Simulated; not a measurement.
# States layer by layer in 2H-WSSe under Hf₂CS₂ MXene

The density of states of 2H-WSSe under Hf₂CS₂ MXene, projected onto the atoms of each layer (PBE-D3(BJ), 24 × 24 k-points in the plane). Symbols along the top name the layers, the dashed line is the Fermi level. The brightest or darkest 1 % of values share one colour.

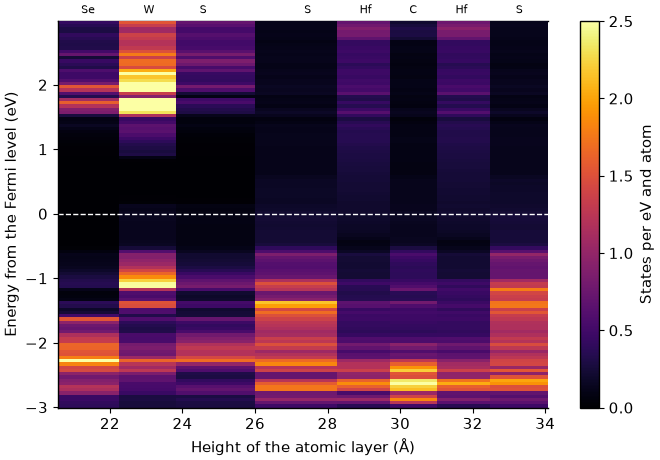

Within 1 eV of the Fermi level several layers, among them the W one at 23.1 Å, have the most states, 0.33 per eV and atom, and the Se layer at 21.4 Å the fewest, 0.04. Spin–orbit coupling is left out. Both sheets share one cell in the plane, so at least one of them is strained.

Values given without a source come from calculations.

Run time: 2.6 min on 4 threads of Arm Neoverse V1, shared host (SCF, bands and DOS, PBE-D3(BJ), Hf2WCSeS3, 8 atoms, k-mesh 24×24×1, cutoff 420 eV).
